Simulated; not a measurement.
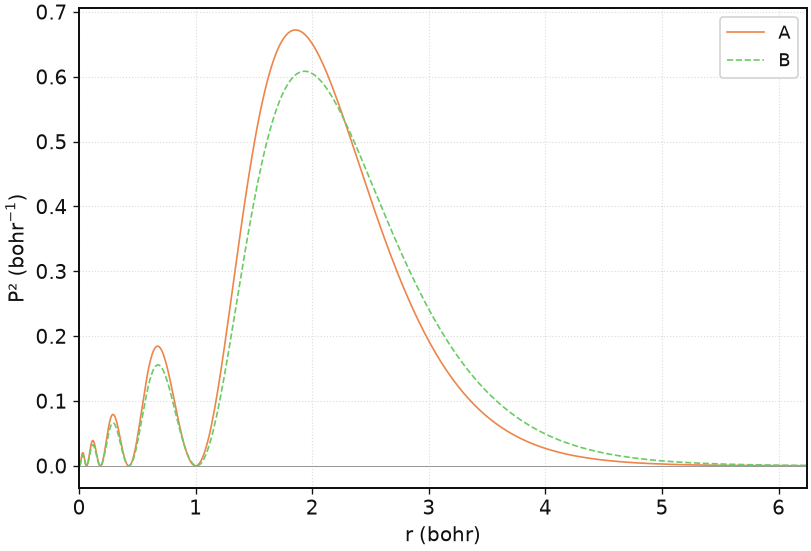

Two charge states of francium were computed: Fr²⁺ in [Xe] 4f14 5d9 6s2 6p6 (high spin); Fr⁺ in [Rn]. Method: scalar-relativistic Kohn-Sham, r2SCAN, spin-polarised, spherical densities, finite nucleus; computed with the in-house radial solver.

The plot shows P² of the 6p up orbital in both runs (large components where relativistic).

**Assign A and B.**

A is Fr²⁺ in [Xe] 4f14 5d9 6s2 6p6 (high spin) (⟨r⟩ = 2.08 bohr, eigenvalue −28.8 eV); B is Fr⁺ in [Rn] (⟨r⟩ = 2.23 bohr, eigenvalue −17.8 eV). Fewer electrons screen less, so the orbital shrinks.

Run times: of two timed runs behind this, the shorter took 0.34 s of wall time and the longer 0.36 s, on one thread (processor not recorded).
